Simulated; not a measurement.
Geometry relaxation, with input and output: CmCoSi (part 1 of 2)

The run: geometry relaxation of CmCoSi (P-6m2, 3 atoms in the cell). Method and program: DFT LDA, scalar-relativistic, plane waves, PAW, spin-polarised.

The structure was built on a prototype by a generator; it need not be a known phase. It belongs to a series of runs on one base structure; here: volume 16.835 Å³/atom. Figures and captions count atoms from 1; the log counts them from 0 in places.

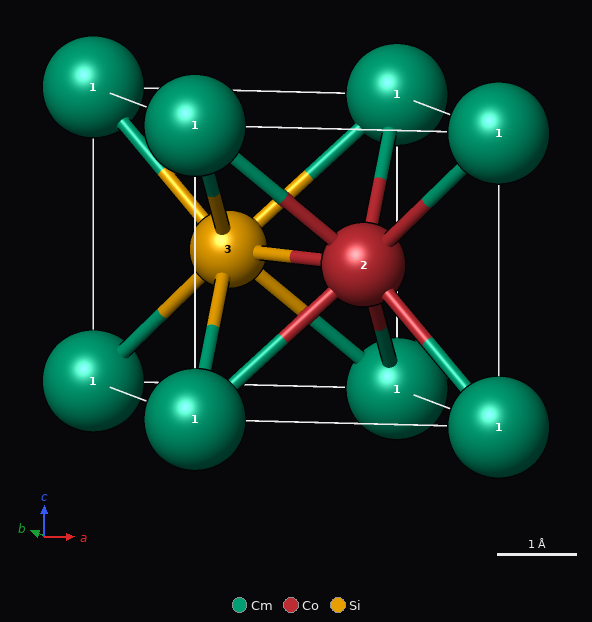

Figure 1. The starting structure (ball-and-stick view of the cell of the calculation, seen slightly off an axis; atoms are numbered from 1 in the order of the input).

Summary

- outcome: converged
- space group (tolerance 0.01 Å): P-6m2 (187)
- electrons treated: 39
- free energy: −21454.7329 eV
- Fermi energy: 15.694 eV
- gap on the k-point mesh: none (metallic)
- net moment of the cell: 6.58 μB
- integrated absolute moment: 6.86 μB
- pressure: −0.13 GPa
- final volume: 50.51 Å³
- largest force (length of the vector) at the end: under 0.001 eV/Å
- final cell: a = 3.933 Å, b = 3.933 Å, c = 3.770 Å, α = 90.00°, β = 90.00°, γ = 120.00°
- hardware: 4 threads of Arm Neoverse N1, 16 GiB of memory available, shared host
- wall time: 38 s (CPU time 2.4 min)
- peak memory: 0.55 GiB

Remarks

The electronic state found may not be the lowest one. Spin–orbit coupling is left out, which matters for Cm.

Input
```yaml
crystal:
  lattice:
    - [3.9317830974, -1.0e-10, 0.0]
    - [-1.9658915486, 3.4050240446, 0.0]
    - [0.0, 0.0, 3.7724985603]
  atoms:
    - { symbol: Cm, position: [0.0, 0.0, 0.0], spin: 7.09 }
    - { symbol: Co, position: [0.6666666667, 0.3333333333, 0.5], spin: -0.09 }
    - { symbol: Si, position: [0.3333333333, 0.6666666667, 0.5] }
basis:
  ecutwfc: 420
  ecutrho_ratio: 4
kpoints:
  mp_grid: { grid: [10, 10, 8] }
hamiltonian:
  xc: lda
scf:
  occupations: { method: gaussian, width: 0.05 }
output:
  forces: true
  stress: true
  eigenvalues: true
  populations: true
magnetization:
  spin_polarized: true
relax:
  f_tol: 0.01
  max_steps: 40
  cell: { stress_tol: 0.1, fix: [volume] }
```

Launched with:
```bash
dft run input.yaml --threads 4 --pin off --max-ram 4096MiB --backend cpu --events-out ev --progress --plain --runs-dir out
```

Output
```
Cm: projections on atomic orbitals take those of the free atom [Xe 4f14 5d10] 5f7 6s2 6p6 6d1 7s2, of charge +0.00 (hamiltonian.pseudopotentials.projection_atoms); the dataset's partial waves leave at most 1.5e-4 of an orbital's norm unspanned inside its sphere
Engine: dft, aarch64-unknown-linux-gnu
Pseudopotentials: kind: paw
Pseudopotential: Cm, paw, valence charge 18, recommended cutoff 420 eV (normal), Cm.paw
Pseudopotential: Co, paw, valence charge 17, recommended cutoff 420 eV (normal), Co.paw
Pseudopotential: Si, paw, valence charge 4, recommended cutoff 420 eV (normal), Si.paw
Functional definition: SPW92
  exchange = slater_x
  correlation = pw_c
Crystal: 3 atoms, lattice volume = 50.506 Å³
Basis set: ecut = 420 eV, 1021 PW (Γ)
Bands: 28, of which v1, the nominal top of the filled ones, is band 20 counted from 1 (19 counted from 0)
Symmetry: 12 space group operations
Space group: P-6m2 (ITA 187), of the structure as read, at distance tolerance 3.7e-5 Å
Magnetic group: BNS 187.209 (UNI 1439), of the structure as read, at distance tolerance 3.7e-5 Å
k-points: 70 of 800 (time reversal used)
Non-local potential: Cm, projectors of the file, l = 0: 3, l = 1: 2, l = 2: 2, l = 3: 3
Non-local potential: Co, projectors of the file, l = 0: 3, l = 1: 2, l = 2: 3, l = 3: 1
Non-local potential: Si, projectors of the file, l = 0: 2, l = 1: 2, l = 2: 2
PAW form: soft (Blöchl's): semilocal exchange-correlation on the pseudo side does not see the compensation charge
PAW frozen core: Cm, regenerated for the run's functional, and the local potential with it (the file was generated under x = pbe(κ = 0.804, μ = 0.2195149727645171), c = pbe(β = 0.06672455060314922))
PAW frozen core: Co, regenerated for the run's functional, and the local potential with it (the file was generated under x = pbe(κ = 0.804, μ = 0.2195149727645171), c = pbe(β = 0.06672455060314922))
PAW frozen core: Si, regenerated for the run's functional, and the local potential with it (the file was generated under x = pbe(κ = 0.804, μ = 0.2195149727645171), c = pbe(β = 0.06672455060314922))
PAW one-centre angular grid: Cm, 590 points (default); XC on 64 Gauss nodes
PAW one-centre angular grid: Co, 590 points (default); XC on 64 Gauss nodes
PAW one-centre angular grid: Si, 110 points (default); XC on 64 Gauss nodes
Initial density: superposition of atomic densities (chi_scale 0.1, normalization cell, long waves kept (reshape's long-wave potential 0.00 eV rms))
Starting moments: Σ|m| = 7.18 μB on 2 of 3 sites
Initial wavefunctions: pseudopotential atomic-orbital guess
Functional: x = slater, c = lda
SCF iter   1: F=—  HF=-21456.404402 eV  |F-HF|=—  |Δ(HF+E_count)|=         —  Δρ=9.56e-2 (↑9.56e-2 ↓8.78e-2)  dr2=1.03e1  dr2_m=1.54e-1  M=6.424 μB ∫|m|=6.819 μB  β_m=0.30  ethr=3.10e-3  ⟨swp⟩=5.5  Hψ=16071  notcnv=0
Mixer restart at iter 1: flushing history
preconditioner: auto → Kerker (q_TF=auto, 2.613 Å⁻¹)  [metal: Δε(μ)=0.003 eV  Ē_g=8.848 eV  σ=0.050 eV  W_gap=0.03  n_scr=20 (ndim 8)  ℏωp=28.1 eV  f_vac=0.000  D(μ)=4.75/eV (n_scr^D=70)]
spin=Collinear: Kerker preconditioning applied to the charge; magnetization (m = ρ↑ − ρ↓) channel mixes plain (no charge-response kernel on spin).
SCF iter   2: F=—  HF=-21453.012444 eV  |F-HF|=—  |Δ(HF+E_count)|=    3.39e0  Δρ=1.97e-2 (↑1.97e-2 ↓1.44e-2)  dr2=3.56e-1  dr2_m=4.75e-2  M=6.497 μB ∫|m|=6.878 μB  β_m=0.30  ethr=3.10e-3  ⟨swp⟩=2.2  Hψ=8765  notcnv=0  defer=242
SCF iter   3: F=—  HF=-21453.444000 eV  |F-HF|=—  |Δ(HF+E_count)|=   4.32e-1  Δρ=1.53e-2 (↑1.53e-2 ↓1.35e-2)  dr2=3.84e-1  dr2_m=1.83e-2  M=6.502 μB ∫|m|=6.889 μB  β_m=0.64  ethr=9.12e-4  ⟨swp⟩=2.0  Hψ=7304  notcnv=0  defer=247
SCF iter   4: F=—  HF=-21454.565731 eV  |F-HF|=—  |Δ(HF+E_count)|=    1.12e0  Δρ=2.30e-2 (↑2.30e-2 ↓2.28e-2)  dr2=1.08e0  dr2_m=9.84e-4  M=6.548 μB ∫|m|=6.918 μB  β_m=0.82  ethr=9.12e-4  ⟨swp⟩=2.1  Hψ=6482  notcnv=0  defer=247
SCF iter   5: F=—  HF=-21454.708666 eV  |F-HF|=—  |Δ(HF+E_count)|=   1.43e-1  Δρ=1.32e-2 (↑1.23e-2 ↓1.32e-2)  dr2=1.72e-1  dr2_m=3.56e-4  M=6.578 μB ∫|m|=6.908 μB  β_m=0.91  ethr=9.12e-4  ⟨swp⟩=2.8  Hψ=9124  notcnv=0  defer=252
SCF iter   6: F=—  HF=-21454.727823 eV  |F-HF|=—  |Δ(HF+E_count)|=         —  Δρ=5.45e-3 (↑4.08e-3 ↓5.45e-3)  dr2=2.60e-2  dr2_m=5.62e-4  M=6.573 μB ∫|m|=6.895 μB  β_m=0.91  ethr=4.40e-4  ⟨swp⟩=2.1  Hψ=6119  notcnv=0  defer=250
Mixer restart at iter 6: flushing history
SCF iter   7: F=—  HF=-21454.744007 eV  |F-HF|=—  |Δ(HF+E_count)|=   1.62e-2  Δρ=8.28e-3 (↑8.28e-3 ↓6.46e-3)  dr2=5.64e-2  dr2_m=4.50e-4  M=6.583 μB ∫|m|=6.879 μB  β_m=0.65  ethr=6.67e-5  ⟨swp⟩=2.0  Hψ=7646  notcnv=0  defer=251  recentre
SCF iter   8: F=—  HF=-21454.731890 eV  |F-HF|=—  |Δ(HF+E_count)|=   1.21e-2  Δρ=3.23e-3 (↑2.20e-3 ↓3.23e-3)  dr2=1.01e-2  dr2_m=2.05e-4  M=6.573 μB ∫|m|=6.883 μB  β_m=0.71  ethr=6.67e-5  ⟨swp⟩=2.0  Hψ=8597  notcnv=0  defer=251
SCF iter   9: F=—  HF=-21454.732813 eV  |F-HF|=—  |Δ(HF+E_count)|=   9.23e-4  Δρ=6.48e-4 (↑6.48e-4 ↓3.08e-4)  dr2=1.43e-4  dr2_m=6.19e-5  M=6.573 μB ∫|m|=6.868 μB  β_m=0.86  ethr=2.59e-5  ⟨swp⟩=2.0  Hψ=6322  notcnv=0  defer=251
SCF iter  10: F=—  HF=-21454.732880 eV  |F-HF|=—  |Δ(HF+E_count)|=   6.71e-5  Δρ=8.17e-4 (↑8.17e-4 ↓4.00e-4)  dr2=4.79e-4  dr2_m=2.21e-5  M=6.576 μB ∫|m|=6.864 μB  β_m=0.86  ethr=3.67e-7  ⟨swp⟩=2.0  Hψ=6630  notcnv=0  defer=251
SCF iter  11: F=—  HF=-21454.732851 eV  |F-HF|=—  |Δ(HF+E_count)|=   2.97e-5  Δρ=1.80e-4 (↑1.80e-4 ↓5.15e-5)  dr2=2.14e-5  dr2_m=2.03e-6  M=6.576 μB ∫|m|=6.863 μB  β_m=0.86  ethr=3.67e-7  ⟨swp⟩=2.2  Hψ=6337  notcnv=0  defer=251
SCF iter  12: F=—  HF=-21454.732847 eV  |F-HF|=—  |Δ(HF+E_count)|=   3.28e-6  Δρ=3.72e-5 (↑3.72e-5 ↓3.37e-5)  dr2=1.34e-6  dr2_m=1.13e-7  M=6.576 μB ∫|m|=6.863 μB  β_m=0.93  ethr=5.48e-8  ⟨swp⟩=2.3  Hψ=5526  notcnv=0  defer=251
SCF iter  13: F=—  HF=-21454.732849 eV  |F-HF|=—  |Δ(HF+E_count)|=   1.18e-6  Δρ=2.63e-5 (↑2.63e-5 ↓1.27e-5)  dr2=4.84e-7  dr2_m=4.99e-8  M=6.576 μB ∫|m|=6.863 μB  β_m=0.97  ethr=3.44e-9  ⟨swp⟩=2.0  Hψ=5991  notcnv=0  defer=251
SCF iter  14: F=—  HF=-21454.732849 eV  |F-HF|=—  |Δ(HF+E_count)|=   1.42e-7  Δρ=1.58e-5 (↑1.58e-5 ↓5.52e-6)  dr2=1.49e-7  dr2_m=1.58e-8  M=6.576 μB ∫|m|=6.863 μB  β_m=0.98  ethr=1.24e-9  ⟨swp⟩=2.3  Hψ=5940  notcnv=0  defer=251
SCF iter  15: F=—  HF=-21454.732849 eV  |F-HF|=—  |Δ(HF+E_count)|=   2.62e-9  Δρ=2.97e-6 (↑2.97e-6 ↓9.27e-7)  dr2=1.77e-9  dr2_m=1.66e-9  M=6.576 μB ∫|m|=6.863 μB  β_m=0.99  ethr=3.83e-10  ⟨swp⟩=2.0  Hψ=4507  notcnv=0  defer=251
SCF iter  16: F=-21454.732849 eV  HF=-21454.732849 eV  |F-HF|=1.18e-9  |Δ(HF+E_count)|=  2.91e-11  Δρ=1.15e-6 (↑1.15e-6 ↓7.50e-7)  dr2=1.54e-9  dr2_m=2.93e-11  M=6.576 μB ∫|m|=6.863 μB  ethr=4.53e-12  ⟨swp⟩=5.2  Hψ=13777  notcnv=0
SCF 1 converged in 16 iterations: F = -21454.732849 eV  dr2 = 1.54e-9
  greatest PAW one-centre occupation: 1.001 electrons in one spin orbital (limit 2), on the Co atom at site 1 (counted from 0), in its partial waves of l = 1
relax step   1: F+E_penalty+E_count = -21454.73284867 eV  Δ(F+E_penalty+E_count) = +0.000e0 eV  max|allowed force component| = 5.860e-17 eV/Å  Δτ_max = 0.0000 Å  P = -0.102 GPa  Ω = 50.506 Å³  fix = [volume]  reactions: volume -0.102 GPa  (16 SCF iters, dr2 threshold 1.00e-7 eV, accepted)
Basis set: ecut = 420 eV, 1009 PW (Γ)
Initial density: handed on by an earlier stage of this run
Starting moments: Σ|m| = 7.18 μB on 2 of 3 sites; this step starts from the density that it was given
Initial wavefunctions: those handed on with the density
iter 1 solved again at ethr=9.90e-9 eV; its pass at ethr=3.10e-3 eV (dr2=3.86e-6 eV) is discarded
SCF iter   1: F=—  HF=-21454.732885 eV  |F-HF|=—  |Δ(HF+E_count)|=         —  Δρ=1.14e-4 (↑9.01e-5 ↓1.14e-4)  dr2=4.09e-6  dr2_m=3.65e-6  M=6.576 μB ∫|m|=6.863 μB  β_m=0.65  ethr=9.90e-9  ⟨swp⟩=2.5  Hψ=18797  notcnv=0
preconditioner: auto → Kerker (q_TF=auto, 2.613 Å⁻¹)  [metal: Δε(μ)=0.020 eV  Ē_g=8.783 eV  σ=0.050 eV  W_gap=0.21  n_scr=20 (ndim 8)  ℏωp=28.1 eV  f_vac=0.000  D(μ)=3.22/eV (n_scr^D=28)]
spin=Collinear: Kerker preconditioning applied to the charge; magnetization (m = ρ↑ − ρ↓) channel mixes plain (no charge-response kernel on spin).
SCF iter   2: F=—  HF=-21454.732885 eV  |F-HF|=—  |Δ(HF+E_count)|=   2.77e-7  Δρ=6.00e-5 (↑3.87e-5 ↓6.00e-5)  dr2=1.22e-6  dr2_m=6.10e-7  M=6.577 μB ∫|m|=6.863 μB  β_m=0.54  ethr=9.90e-9  ⟨swp⟩=2.0  Hψ=6537  notcnv=0
SCF iter   3: F=—  HF=-21454.732886 eV  |F-HF|=—  |Δ(HF+E_count)|=   5.72e-7  Δρ=2.44e-5 (↑1.99e-5 ↓2.44e-5)  dr2=2.34e-7  dr2_m=1.68e-7  M=6.577 μB ∫|m|=6.863 μB  β_m=0.60  ethr=3.14e-9  ⟨swp⟩=2.0  Hψ=6617  notcnv=0
SCF iter   4: F=—  HF=-21454.732886 eV  |F-HF|=—  |Δ(HF+E_count)|=   1.35e-7  Δρ=1.26e-5 (↑8.76e-6 ↓1.26e-5)  dr2=2.06e-7  dr2_m=2.79e-9  M=6.577 μB ∫|m|=6.863 μB  β_m=0.80  ethr=6.00e-10  ⟨swp⟩=2.3  Hψ=6103  notcnv=0
SCF iter   5: F=—  HF=-21454.732886 eV  |F-HF|=—  |Δ(HF+E_count)|=   1.77e-7  Δρ=5.89e-6 (↑5.89e-6 ↓5.10e-6)  dr2=7.87e-8  dr2_m=1.30e-10  M=6.577 μB ∫|m|=6.863 μB  β_m=0.90  ethr=5.28e-10  ⟨swp⟩=2.0  Hψ=5418  notcnv=0
SCF iter   6: F=—  HF=-21454.732886 eV  |F-HF|=—  |Δ(HF+E_count)|=   2.70e-8  Δρ=2.43e-6 (↑2.43e-6 ↓1.12e-6)  dr2=4.65e-9  dr2_m=7.10e-10  M=6.577 μB ∫|m|=6.863 μB  β_m=0.85  ethr=2.02e-10  ⟨swp⟩=2.0  Hψ=5584  notcnv=0
SCF iter   7: F=-21454.732886 eV  HF=-21454.732886 eV  |F-HF|=1.51e-9  |Δ(HF+E_count)|=  7.02e-10  Δρ=1.62e-6 (↑7.79e-7 ↓1.62e-6)  dr2=1.92e-9  dr2_m=1.56e-10  M=6.577 μB ∫|m|=6.863 μB  ethr=1.19e-11  ⟨swp⟩=1.8  Hψ=11059  notcnv=0
SCF 2 converged in 7 iterations: F = -21454.732886 eV  dr2 = 1.92e-9
relax step   2: F+E_penalty+E_count = -21454.73288615 eV  Δ(F+E_penalty+E_count) = -3.748e-5 eV  max|allowed force component| = 4.626e-17 eV/Å  Δτ_max = 0.0000 Å  P = -0.135 GPa  Ω = 50.506 Å³  energy of the carried Pulay correction = -1.118e-7 eV  fix = [volume]  reactions: volume -0.135 GPa  (7 SCF iters, dr2 threshold 4.09e-8 eV, accepted)
Initial wavefunctions: pseudopotential atomic-orbital guess (no wavefunctions were taken with the density)
iter 1 solved again at ethr=1.18e-7 eV; its pass at ethr=3.10e-3 eV (dr2=4.62e-5 eV) is discarded
```
